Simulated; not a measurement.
# Y/SnS2/Y: the effect of an inserted layer, part 2 of 6

The clean Y/SnS2/Y junction against two with a changed interface. Both electrodes are Y hcp(0001); the barrier is SnS2 1T layers (two layers in the relaxed core). In the first transport cell, after relaxation, the nearest pair of electrode and barrier is Y–S at 2.57 Å, along the normal, at the lower face and Y–S at 2.57 Å, along the normal, at the upper one. Added layers are forced onto the same net, whatever their own spacing. All share a net of side 3.68 Å, which strains the lower electrode by +0.5 % and the barrier by +0.0 %, against typed lattice constants near PBE's. The first steps treat the bulk electrodes alone.

PBE+D3(BJ) DFT, plane waves, PAW files (the session's first sound run).

So far: Set-up; Layer spacing of the electrode.

### 3. Relaxing the interfaces, 14 atoms

System of this step: Y/SnS2/Y. The cell holds 14 atoms: 8 Y, 4 S and 2 Sn. Its edges and angles: a = 3.680 Å, b = 3.680 Å, c = 47.605 Å, α = 90.0°, β = 90.0°, γ = 120.0°. Vacuum lies along c.

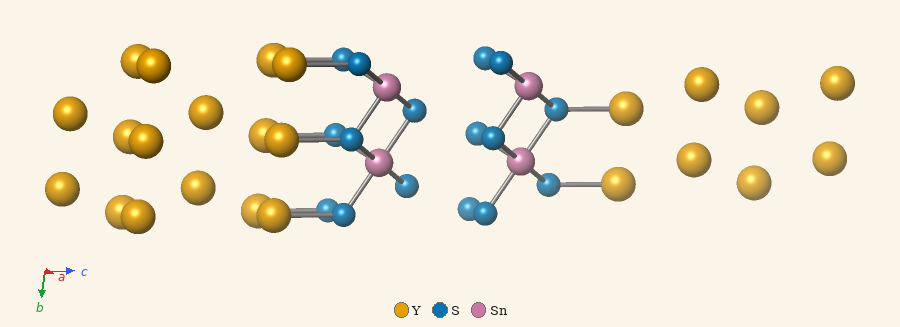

The cell of this step (yttrium orange, sulfur blue, tin pink). Bonds to atoms that aren't drawn are left out. 1×2×1 cells are drawn. Some periodic images of atoms are drawn too.

The starting distances are typed guesses, too rough for a quantity that is exponential in distance. A short slab in vacuum serves: only the barrier and the layers next to it are taken over, and later cells can add or drop layers in the barrier's middle. The dipole correction removes the field that unlike faces would set up across the vacuum. Dispersion is added because the sheets are held by van der Waals forces.

Contents of input.yaml:

```yaml
crystal:
  lattice:
    - [3.68, 0.0, 0.0]
    - [-1.84, 3.1869734859, 0.0]
    - [0.0, 0.0, 47.6049344262]
  atoms:
    - { symbol: "Y", position: [0.33333333, 0.66666667, 0.1680498061] }
    - { symbol: "Y", position: [0.0, 0.0, 0.2273746591] }
    - { symbol: "Y", position: [0.33333333, 0.66666667, 0.2866995121] }
    - { symbol: "Y", position: [0.0, 0.0, 0.3460243652] }
    - { symbol: S, position: [0.0, 0.0, 0.4069424199] }
    - { symbol: Sn, position: [0.66666667, 0.33333333, 0.438031634] }
    - { symbol: S, position: [0.33333333, 0.66666667, 0.4691208481] }
    - { symbol: S, position: [0.0, 0.0, 0.5308791519] }
    - { symbol: Sn, position: [0.66666667, 0.33333333, 0.561968366] }
    - { symbol: S, position: [0.33333333, 0.66666667, 0.5930575801] }
    - { symbol: "Y", position: [0.33333333, 0.66666667, 0.6539756348] }
    - { symbol: "Y", position: [0.66666667, 0.33333333, 0.7133004879] }
    - { symbol: "Y", position: [0.33333333, 0.66666667, 0.7726253409] }
    - { symbol: "Y", position: [0.66666667, 0.33333333, 0.8319501939] }
kpoints:
  mp_grid: { grid: [8, 8, 1] }
scf:
  occupations: { method: fermi_dirac, width: 0.1 }
  max_iter: 150
hamiltonian:
  xc: pbe
  dispersion: d3bj
efield:
  axis: 3
  dipole_correction: true
relax:
  f_tol: 0.04
  max_steps: 60
output:
  forces: true
```

Started as:

```
> dft run input.yaml --threads 4 --pin off --max-ram 10240MiB --backend cpu --events-out ev --progress --plain --runs-dir out
```

Numbers of over 12 decimals in the logs are rounded to 6 here.

What it wrote:

```text
[...]
Crystal: 14 atoms, lattice volume = 558.314 Å³
Basis set: ecut = 420 eV, 10911 PW (Γ), exchange–correlation on 50×50×640 points (8 copies of the dense FFT grid, shifted against one another)
Bands: 84, of which v1, the nominal top of the filled ones, is band 70 counted from 1 (69 counted from 0)
Symmetry: 6 space group operations
[...]
k-points: 10 of 64 (time reversal used)
[...]
SCF iter   1: F=—  HF=-46452.492000 eV  |F-HF|=—  |Δ(HF+E_count)|=         —  Δρ=1.07e-2  dr2=1.04e2  ethr=1.77e-3  p=0.001 e·Å  D=2.66e-4 V/Å  ΔV_dip=-0.01 eV  dr2_dipole=2.33e-1  V_vac-E_F(+/−)=3.20/3.22 eV  ⟨swp⟩=9.0  Hψ=3474  notcnv=0
efield: sawtooth ramp at fractional position 0.9500 (placed from the atoms, in the widest stretch of the axis that holds none; the zero of the levels goes with the place), width 0.1000; the density the first Hamiltonian is built on has a dipole p = 0.001 e·Å; the dipole correction subtracts the counter field D = 2.66e-4 V/Å, which shifts the + side's vacuum level by -0.01 eV against the − side's; the planar-averaged density in the ramp window peaks in size at 1.9e-4 e/Å³
[...]
SCF iter   2: F=—  HF=-46451.776393 eV  |F-HF|=—  |Δ(HF+E_count)|=   7.16e-1  Δρ=2.84e-3  dr2=2.56e0  ethr=1.77e-3  p=-0.000 e·Å  D=-4.75e-5 V/Å  ΔV_dip=0.00 eV  dr2_dipole=2.49e-3  V_vac-E_F(+/−)=3.23/3.23 eV  ⟨swp⟩=3.6  Hψ=1061  notcnv=0
[...]
SCF iter   7: F=-46451.753169 eV  HF=-46451.753173 eV  |F-HF|=4.29e-6  |Δ(HF+E_count)|=   3.21e-6  Δρ=1.45e-5  dr2=6.81e-6  ethr=2.86e-8  p=-0.000 e·Å  D=-3.17e-6 V/Å  ΔV_dip=0.00 eV  dr2_dipole=7.96e-10  V_vac-E_F(+/−)=3.34/3.34 eV  ⟨swp⟩=4.8  Hψ=2988  notcnv=0
WARN: efield: at this solve's end the planar-averaged density reaches 8.20e-5 e/Å³ inside the ramp window [0.9290, 0.0710] (bound 1e-5 e/Å³); the window's nearer edge stands 4.62 Å from this solve's nearest atom along the axis. Its work functions, free energy, forces, stress, dipole, levels and responses can be off, and this figure does not tell by how much. A short vacuum, a low `basis.ecutwfc` or `basis.ecutrho_ratio` and negative occupations (`scf.occupations.method`) can put density there. See the manual's quickstart, § The vacuum guard
SCF 1 converged in 7 iterations: F = -46451.753169 eV  dr2 = 6.81e-6
[...]
relax step   1: F+E_penalty+E_count = -46451.75316887 eV  Δ(F+E_penalty+E_count) = +0.000e0 eV  max|allowed force component| = 1.640e0 eV/Å  Δτ_max = 0.0000 Å  (7 SCF iters, dr2 threshold 4.00e-5 eV, accepted)
[...]
SCF iter   1: F=—  HF=-46452.468682 eV  |F-HF|=—  |Δ(HF+E_count)|=         —  Δρ=7.72e-3  dr2=2.00e1  ethr=3.10e-3  p=-0.000 e·Å  D=-3.17e-6 V/Å  ΔV_dip=0.00 eV  dr2_dipole=4.57e-3  V_vac-E_F(+/−)=3.42/3.42 eV  ⟨swp⟩=4.8  Hψ=1881  notcnv=0
efield: sawtooth ramp at fractional position 0.9500 (handed on by an earlier solve), width 0.1000; the density the first Hamiltonian is built on has a dipole p = -0.000 e·Å; the dipole correction subtracts the counter field D = -3.17e-6 V/Å, which shifts the + side's vacuum level by +0.00 eV against the − side's; the planar-averaged density in the ramp window peaks in size at 4.4e-5 e/Å³
[...]
SCF iter   2: F=—  HF=-46452.220753 eV  |F-HF|=—  |Δ(HF+E_count)|=   2.48e-1  Δρ=3.92e-3  dr2=1.52e0  ethr=3.10e-3  p=0.000 e·Å  D=3.37e-5 V/Å  ΔV_dip=-0.00 eV  dr2_dipole=1.92e-3  V_vac-E_F(+/−)=3.12/3.12 eV  ⟨swp⟩=2.1  Hψ=1145  notcnv=0
[...]
SCF iter   6: F=-46452.183473 eV  HF=-46452.183517 eV  |F-HF|=4.48e-5  |Δ(HF+E_count)|=   1.14e-5  Δρ=5.98e-5  dr2=7.49e-5  ethr=7.14e-8  p=-0.000 e·Å  D=-1.36e-5 V/Å  ΔV_dip=0.00 eV  dr2_dipole=5.27e-12  V_vac-E_F(+/−)=3.32/3.32 eV  ⟨swp⟩=4.0  Hψ=3485  notcnv=0
[...]
SCF 2 converged in 6 iterations: F = -46452.183473 eV  dr2 = 7.49e-5
relax step   2: F+E_penalty+E_count = -46452.18347258 eV  Δ(F+E_penalty+E_count) = -4.303e-1 eV  max|allowed force component| = 5.618e-1 eV/Å  Δτ_max = 0.1989 Å  (6 SCF iters, dr2 threshold 1.00e-4 eV, accepted)
SCF iter   1: F=—  HF=-46452.321499 eV  |F-HF|=—  |Δ(HF+E_count)|=         —  Δρ=7.63e-3  dr2=1.21e1  ethr=3.10e-3  p=-0.000 e·Å  D=-1.36e-5 V/Å  ΔV_dip=0.00 eV  dr2_dipole=4.10e-4  V_vac-E_F(+/−)=3.31/3.31 eV  ⟨swp⟩=5.0  Hψ=1915  notcnv=0
[...]
SCF iter   7: F=-46452.120305 eV  HF=-46452.120311 eV  |F-HF|=5.72e-6  |Δ(HF+E_count)|=   5.23e-7  Δρ=2.25e-5  dr2=1.08e-5  ethr=1.41e-8  p=-0.000 e·Å  D=-3.26e-5 V/Å  ΔV_dip=0.00 eV  dr2_dipole=7.69e-8  V_vac-E_F(+/−)=3.33/3.33 eV  ⟨swp⟩=5.0  Hψ=3018  notcnv=0
[...]
SCF 3 converged in 7 iterations: F = -46452.120305 eV  dr2 = 1.08e-5
[...]
relax step   3: F+E_penalty+E_count = -46452.12030481 eV  Δ(F+E_penalty+E_count) = +6.317e-2 eV  max|allowed force component| = 1.075e0 eV/Å  Δτ_max = 0.1939 Å  (7 SCF iters, dr2 threshold 1.97e-5 eV, rejected (line search))
[...]
relax step   4: F+E_penalty+E_count = -46452.23903470 eV  Δ(F+E_penalty+E_count) = -5.556e-2 eV  max|allowed force component| = 1.329e-1 eV/Å  Δτ_max = 0.0932 Å  (10 SCF iters, accepted)
[...]
relax step   5: F+E_penalty+E_count = -46452.24742812 eV  Δ(F+E_penalty+E_count) = -8.393e-3 eV  max|allowed force component| = 5.892e-2 eV/Å  Δτ_max = 0.0962 Å  (10 SCF iters, accepted)
SCF iter   1: F=—  HF=-46452.249213 eV  |F-HF|=—  |Δ(HF+E_count)|=         —  Δρ=8.52e-4  dr2=1.26e-1  ethr=1.53e-3  p=-0.000 e·Å  D=-2.73e-5 V/Å  ΔV_dip=0.00 eV  dr2_dipole=3.82e-5  V_vac-E_F(+/−)=3.34/3.34 eV  ⟨swp⟩=2.2  Hψ=1133  notcnv=0
[...]
SCF iter   8: F=-46452.248277 eV  HF=-46452.248277 eV  |F-HF|=2.75e-8  |Δ(HF+E_count)|=   2.00e-8  Δρ=9.29e-7  dr2=3.79e-8  ethr=7.14e-11  p=-0.000 e·Å  D=-2.71e-5 V/Å  ΔV_dip=0.00 eV  dr2_dipole=8.80e-13  V_vac-E_F(+/−)=3.34/3.34 eV  ⟨swp⟩=4.6  Hψ=2554  notcnv=0
[...]
SCF 6 converged in 8 iterations: F = -46452.248277 eV  dr2 = 3.79e-8
relax step   6: F+E_penalty+E_count = -46452.24827702 eV  Δ(F+E_penalty+E_count) = -8.489e-4 eV  max|allowed force component| = 9.878e-3 eV/Å  Δτ_max = 0.0225 Å  (8 SCF iters, accepted)
SCF converged after 8 iterations
Free energy (F): -46452.248277 eV
[...]
Internal energy: -46451.596682 eV  (E = F + TS)
E sigma→0 (E₀):  -46451.922480 eV
Entropy (-TS):   -0.651595 eV (-46.542 meV/atom)
Fermi energy:    5.465898 eV
Dipole field:    D = -0.000028 V/Å  (p = -0.000086 e·Å, saw-weighted, corrected)
Work function:   Φ+ = 3.3384 eV   Φ− = 3.3371 eV
Levels:          The Fermi level and band energies are counted from a zero that moves with the ramp; work functions are not
Vacuum region:   at the solve's end the planar-averaged density reaches 3.94e-5 e/Å³ inside the ramp window [0.9290, 0.0710] (bound 1e-5 e/Å³)
[...]
--- Forces (eV/Å), atoms counted from 1 ---
  atom   1  Y      0.00000000     0.00000000     0.00287918
  atom   2  Y      0.00000000    -0.00000000     0.00233964
  atom   3  Y      0.00000000     0.00000000    -0.00072742
  atom   4  Y     -0.00000000    -0.00000000    -0.00685344
  atom   5  S      0.00000000     0.00000000     0.00948100
  atom   6  Sn     0.00000000    -0.00000000    -0.00221274
  atom   7  S      0.00000000     0.00000000    -0.00282170
  atom   8  S      0.00000000     0.00000000     0.00286512
  atom   9  Sn     0.00000000     0.00000000     0.00177028
  atom  10  S     -0.00000000    -0.00000000    -0.00987849
  atom  11  Y      0.00000000    -0.00000000     0.00772845
  atom  12  Y      0.00000000     0.00000000     0.00079099
  atom  13  Y      0.00000000    -0.00000000    -0.00249070
  atom  14  Y      0.00000000     0.00000000    -0.00287463
  max |Σ_I F_I| component: 4.45e-6 eV/Å
--- Relaxed structure (6 steps of the walk, 5 accepted, 0 SCFs on fresh bases) ---
  F+E_penalty+E_count = -46452.24827702 eV   max|allowed force component| = 9.878e-3 eV/Å
  atoms:
    - { symbol: Y, position: [0.333333, 0.666667, 0.175851] }
    - { symbol: Y, position: [-1.3988922775629156e-17, 2.0577834065816974e-17, 0.233176] }
    - { symbol: Y, position: [0.333333, 0.666667, 0.292036] }
    - { symbol: Y, position: [-1.49059004865612e-17, 2.0167011109716435e-17, 0.351083] }
    - { symbol: S, position: [-2.347038318583613e-17, 1.632996462751594e-17, 0.405059] }
    - { symbol: Sn, position: [0.666667, 0.333333, 0.439901] }
    - { symbol: S, position: [0.333333, 0.666667, 0.470599] }
    - { symbol: S, position: [-2.2994005950041935e-17, 1.6543390430449638e-17, 0.529382] }
    - { symbol: Sn, position: [0.666667, 0.333333, 0.560086] }
    - { symbol: S, position: [0.333333, 0.666667, 0.594849] }
    - { symbol: Y, position: [0.333333, 0.666667, 0.648928] }
    - { symbol: Y, position: [0.666667, 0.333333, 0.708029] }
    - { symbol: Y, position: [0.333333, 0.666667, 0.766854] }
    - { symbol: Y, position: [0.666667, 0.333333, 0.824165] }
```

Run time: 50 s. Hardware: 4 threads of Arm Neoverse V2, shared host; peak memory 1.3 GiB.

Relaxation path:

| step | energy less that of the first step (eV) | largest force component (eV/Å) |
| --- | --- | --- |
| 1 | 0.0000 | 1.6401 |
| 2 | -0.4303 | 0.5618 |
| 3 | -0.3671 | 1.0746 |
| 4 | -0.4859 | 0.1329 |
| 5 | -0.4943 | 0.0589 |
| 6 | -0.4951 | 0.0099 |

Relaxation step 3 was tried and not accepted.

The run keeps the 6 symmetry operations that it works with, so distortions that break them were not tested.

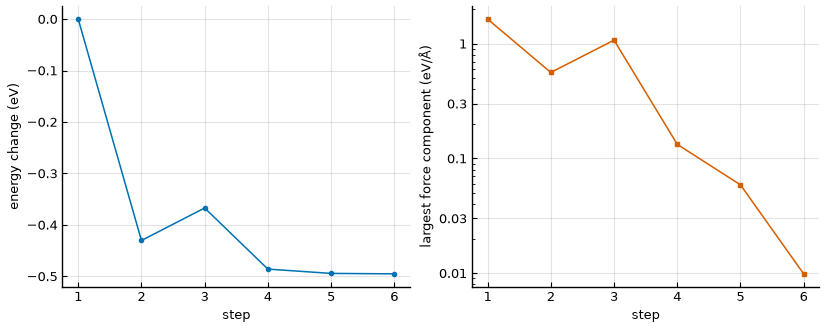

Energy and largest force along the relaxation.

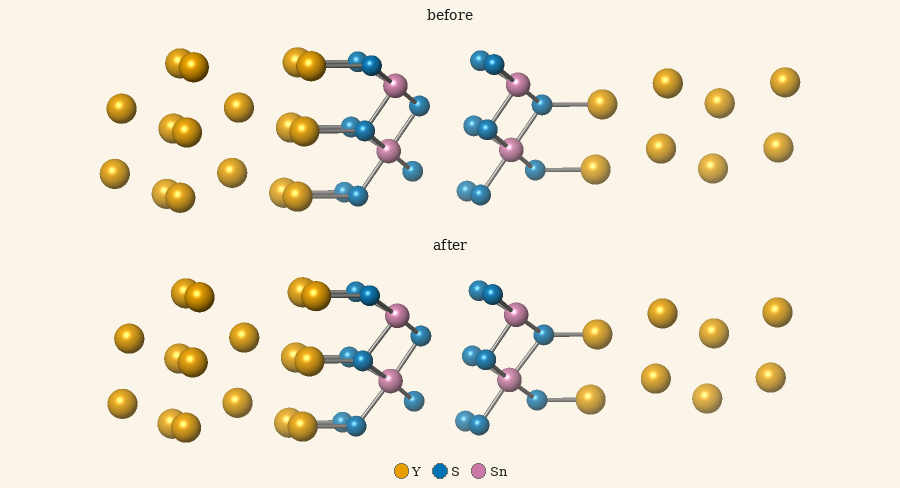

The structure before and after the relaxation, drawn at the same scale. Bonds to atoms that aren't drawn are left out.

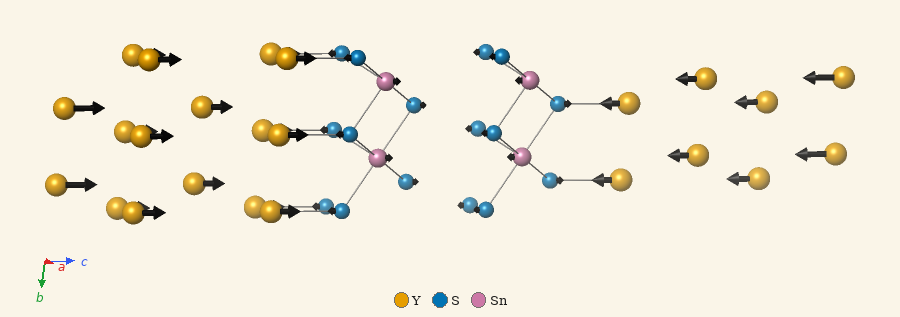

Displacements in the relaxation, exaggerated; the longest in the cell stands for 0.37 Å. Bonds to atoms that aren't drawn are left out. 1×2×1 cells are drawn. Some periodic images of atoms are drawn too.

The atoms that moved most (Å):

| atom | dx | dy | dz | length |
| --- | --- | --- | --- | --- |
| Y1 | 0.000 | 0.000 | 0.371 | 0.371 |
| Y14 | 0.000 | 0.000 | -0.371 | 0.371 |
| Y2 | 0.000 | 0.000 | 0.276 | 0.276 |
| Y13 | 0.000 | 0.000 | -0.275 | 0.275 |
| Y3 | 0.000 | 0.000 | 0.254 | 0.254 |
| Y12 | 0.000 | 0.000 | -0.251 | 0.251 |
| Y4 | 0.000 | 0.000 | 0.241 | 0.241 |
| Y11 | 0.000 | 0.000 | -0.240 | 0.240 |

Final coordinates:

```xyz
14
Lattice="3.6800 0.0000 0.0000 -1.8400 3.1870 0.0000 0.0000 0.0000 47.6049" Properties=species:S:1:pos:R:3
Y     0.0000    2.1246    8.3714
Y     0.0000    0.0000   11.1003
Y     0.0000    2.1246   13.9024
Y     0.0000    0.0000   16.7133
S     0.0000    0.0000   19.2828
Sn    1.8400    1.0623   20.9414
S     0.0000    2.1246   22.4029
S     0.0000    0.0000   25.2012
Sn    1.8400    1.0623   26.6629
S     0.0000    2.1246   28.3177
Y     0.0000    2.1246   30.8922
Y     1.8400    1.0623   33.7057
Y     0.0000    2.1246   36.5060
Y     1.8400    1.0623   39.2343
```

Numbers from this step:

```
free energy  : -46452.2483 eV
Fermi energy : 5.466 eV
```

The largest force component on a free atom ends at 0.0099 eV/Å. At one or more of this run's solves the program warned of density in the dipole ramp over its bound, where dipole, forces and levels can be off.

(Part 2 of 6 ends here.)

[Logs are printed without paths, hosts, clocks, repeated set-up lines and the standing remarks that a program may print on its own settings, such as how far it seeks lower states.]

[Hosts, paths, dates, database ids (printed as entryN), source tags and the programs' standing remarks are cut or masked in the printed files.]
